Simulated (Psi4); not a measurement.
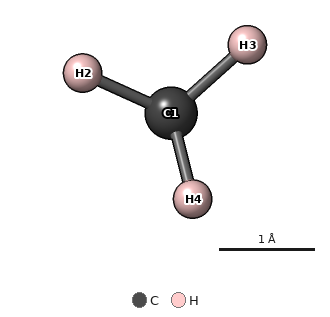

The input geometry (ball-and-stick view, seen at a tilt; atoms are numbered from 1 in the order of the input).

# Single-point calculation of CH₃

System: CH₃, multiplicity 2.
Method: B3LYP/def2-SVP, UKS, dispersion D3(BJ) (Psi4 1.11).

Input (ch3.in):
```
memory 1.6 GB

molecule {
  0 2
  C     -0.140800     1.253600    -0.575200
  H      0.391300     2.210500    -0.541500
  H     -1.131900     1.397600    -0.139100
  H     -0.271900     0.979300    -1.626600
  units angstrom
  symmetry c1
}

set globals {
  basis def2-SVP
  reference uks
}

energy('b3lyp-d3bj')
```

Hardware: 1 thread of AMD EPYC (Zen 5), 32 GiB of memory available, shared host.

Launched with:
```bash
psi4 -n 1 ch3.in ch3.out
```

Log:
```
Psi4 1.11 release

   => Loading Basis Set <=

    Name: DEF2-SVP
    Role: ORBITAL
    Keyword: BASIS

   => B3LYP-D3(BJ): Empirical Dispersion <=

        s6 =       1.000000
        s8 =       1.988900
        a1 =       0.398100
        a2 =       4.421100

         ---------------------------------------------------------
                                   SCF
                              UKS Reference
                        1 Threads,   1525 MiB Core
         ---------------------------------------------------------

  ==> Geometry <==

    Molecular point group: c1
    Full point group: C1

    Geometry (in Angstrom), charge = 0, multiplicity = 2:

       Center              X                  Y                   Z               Mass
    ------------   -----------------  -----------------  -----------------  -----------------
         C            0.039585884603    -0.055451096786     0.039015676132    12.000000000000
         H            0.571685884603     0.901448903214     0.072715676132     1.007825032230
         H           -0.951514115397     0.088548903214     0.475115676132     1.007825032230
         H           -0.091514115397    -0.329751096786    -1.012384323868     1.007825032230

  Running in c1 symmetry.

  Rotational constants: A =      8.67868  B =      8.63785  C =      5.33646 [cm^-1]
  Rotational constants: A = 260180.32944  B = 258956.34204  C = 159983.05961 [MHz]
  Nuclear repulsion =    9.602882196933802

  Charge       = 0
  Multiplicity = 2
  Electrons    = 9
  Nalpha       = 5
  Nbeta        = 4

  ==> Algorithm <==

  SCF Algorithm Type is DF.
  DIIS enabled.
  MOM disabled.
  Fractional occupation disabled.
  Guess Type is SAD.
  Energy threshold   = 1.00e-06
  Density threshold  = 1.00e-06
  Integral threshold = 1.00e-12

  ==> Primary Basis <==

  Basis Set: DEF2-SVP
    Blend: DEF2-SVP
    Number of shells: 15
    Number of basis functions: 29
    Number of Cartesian functions: 30
    Spherical Harmonics?: true
    Max angular momentum: 2

  ==> DFT Potential <==

   => LibXC <=

    Version 7.1.2

   => Composite Functional: B3LYP-D3BJ2B <=

    B3LYP-d3bj2b Hyb-GGA Exchange-Correlation Functional

    Deriv               =              1
    GGA                 =           TRUE
    Meta                =          FALSE

    Exchange Hybrid     =           TRUE
    MP2 Hybrid          =          FALSE

   => Exchange Functionals <=

    0.0800   Slater exchange
    0.7200         Becke 88

   => Exact (HF) Exchange <=

    0.2000               HF

   => Correlation Functionals <=

    0.1900   Vosko, Wilk & Nusair (VWN5_RPA)
    0.8100   Lee, Yang & Parr

   => LibXC Density Thresholds  <==

    XC_HYB_GGA_XC_B3LYP:  1.00E-15

   => Molecular Quadrature <=

    Radial Scheme          =       TREUTLER
    Pruning Scheme         =           NONE
    Nuclear Scheme         =       TREUTLER

    Blocking Scheme        =         OCTREE
    BS radius alpha        =              1
    Pruning alpha          =              1
    Radial Points          =             75
    Spherical Points       =            302
    Total Points           =          87809
    Total Blocks           =            689
    Max Points             =            256
    Max Functions          =             29
    Weights Tolerance      =       1.00E-15

   => Loading Basis Set <=

    Name: (DEF2-SVP AUX)
    Role: JKFIT
    Keyword: DF_BASIS_SCF

  ==> Integral Setup <==

  DFHelper Memory: AOs need 0.001 GiB; user supplied 1.044 GiB.
  SCF_SUBTYPE=INCORE selected. In-core MEM_DF algorithm will be used.
  Using in-core AOs.

  ==> MemDFJK: Density-Fitted J/K Matrices <==

    J tasked:                   Yes
    K tasked:                   Yes
    wK tasked:                   No
    Memory [MiB]:              1069
    Algorithm:                 Core
    Schwarz Cutoff:           1E-12
    Mask sparsity (%):       0.0000
    Fitting Condition:        1E-10

   => Auxiliary Basis Set <=

  Basis Set: (DEF2-SVP AUX)
    Blend: DEF2-UNIVERSAL-JKFIT
    Number of shells: 43
    Number of basis functions: 129
    Number of Cartesian functions: 149
    Spherical Harmonics?: true
    Max angular momentum: 4

  Cached 100.0% of DFT collocation blocks in 0.073 [GiB].

  Minimum eigenvalue in the overlap matrix is 1.7800922166E-02.
  Reciprocal condition number of the overlap matrix is 3.9917143480E-03.
    Using symmetric orthogonalization.

  ==> Pre-Iterations <==

  SCF Guess: Superposition of Atomic Densities via on-the-fly atomic UHF (no occupation information).

   -------------------------
    Irrep   Nso     Nmo
   -------------------------
     A         29      29
   -------------------------
    Total      29      29
   -------------------------

  ==> Iterations <==

                           Total Energy        Delta E     RMS |[F,P]|

   @DF-UKS iter SAD:   -39.35948443299617   -3.93595e+01   0.00000e+00
   @DF-UKS iter   1:   -39.69242336336149   -3.32939e-01   1.46662e-02 ADIIS/DIIS
   @DF-UKS iter   2:   -39.69115374200300    1.26962e-03   1.44299e-02 ADIIS/DIIS
   @DF-UKS iter   3:   -39.79790968480525   -1.06756e-01   4.90922e-04 ADIIS/DIIS
   @DF-UKS iter   4:   -39.79804262058814   -1.32936e-04   1.33890e-04 ADIIS/DIIS
   @DF-UKS iter   5:   -39.79805316191781   -1.05413e-05   2.77062e-05 DIIS
   @DF-UKS iter   6:   -39.79805425541791   -1.09350e-06   6.57595e-06 DIIS
   @DF-UKS iter   7:   -39.79805431689880   -6.14809e-08   5.79875e-07 DIIS
  Energy and wave function converged.

  ==> Post-Iterations <==

   Electrons on quadrature grid:
      Nalpha   =    5.0000007725 ; deviation = 7.725e-07
      Nbeta    =    3.9999999234 ; deviation = -7.664e-08
      Ntotal   =    9.0000006959 ; deviation = 6.959e-07

   @Spin Contamination Metric:   2.366892322E-03
   @S^2 Expected:                7.500000000E-01
   @S^2 Observed:                7.523668923E-01
   @S   Expected:                5.000000000E-01
   @S   Observed:                5.000000000E-01

    Orbital Energies [Eh]
    ---------------------

    Alpha Occupied:

       1A    -10.207729     2A     -0.684243     3A     -0.404435
       4A     -0.403392     5A     -0.268720

    Alpha Virtual:

       6A      0.077524     7A      0.136588     8A      0.137054
       9A      0.417414    10A      0.418279    11A      0.455449
      12A      0.602356    13A      0.643475    14A      0.666753
      15A      0.667866    16A      1.141706    17A      1.143309
      18A      1.502473    19A      1.532574    20A      1.664947
      21A      1.666754    22A      1.914136    23A      1.917210
      24A      2.176130    25A      2.409317    26A      2.410919
      27A      2.650823    28A      2.888517    29A      2.891450

    Beta Occupied:

       1A    -10.192053     2A     -0.650506     3A     -0.392690
       4A     -0.391648

    Beta Virtual:

       5A     -0.087254     6A      0.083419     7A      0.145914
       8A      0.146334     9A      0.424749    10A      0.425710
      11A      0.532112    12A      0.620398    13A      0.658674
      14A      0.680003    15A      0.681152    16A      1.161821
      17A      1.163506    18A      1.531804    19A      1.548630
      20A      1.669288    21A      1.671087    22A      1.942451
      23A      1.945561    24A      2.218595    25A      2.437521
      26A      2.439078    27A      2.670475    28A      2.908505
      29A      2.911409

    Final Occupation by Irrep:
              A
    DOCC [     4 ]
    SOCC [     1 ]
    NA   [     5 ]
    NB   [     4 ]

  @DF-UKS Final Energy:   -39.79805431689880

   => Energetics <=

    Nuclear Repulsion Energy =              9.6028821969338019
    One-Electron Energy =                 -71.4313282885875083
    Two-Electron Energy =                  27.2721112395594147
    DFT Exchange-Correlation Energy =      -5.2403276921059811
    Empirical Dispersion Energy =          -0.0013917726985344
    VV10 Nonlocal Energy =                  0.0000000000000000
    Total Energy =                        -39.7980543168987992

  UHF NO Occupations:
  HONO-2 :    3  A 1.9996683
  HONO-1 :    4  A 1.9994761
  HONO-0 :    5  A 1.0000000
  LUNO+0 :    6  A 0.0005239
  LUNO+1 :    7  A 0.0003317
  LUNO+2 :    8  A 0.0003279
  LUNO+3 :    9  A 0.0000001

Computation Completed

Properties will be evaluated at   0.000000,   0.000000,   0.000000 [a0]

Properties computed using the SCF density matrix

 Multipole Moments:

 ------------------------------------------------------------------------------------
     Multipole            Electronic (a.u.)      Nuclear  (a.u.)        Total (a.u.)
 ------------------------------------------------------------------------------------

 L = 1.  Multiply by 2.5417464519 to convert [e a0] to [Debye]
 Dipole X            :          0.3111093           -0.4418691           -0.1307598
 Dipole Y            :         -0.4375081            0.6189611            0.1814530
 Dipole Z            :          0.3085544           -0.4355042           -0.1269499
 Magnitude           :                                                    0.2571762

 ------------------------------------------------------------------------------------

	total time  =          3 seconds =       0.05 minutes

    Psi4 run time: 0:00:02.39
```

Results in brief:

```csv
quantity,value
outcome,converged
total energy,−39.798054 hartree
dispersion energy,−0.001392 hartree
basis functions,29
⟨S²⟩,0.752
dipole moment,0.65 D
wall time,3 s
peak memory,0.28 GiB
```
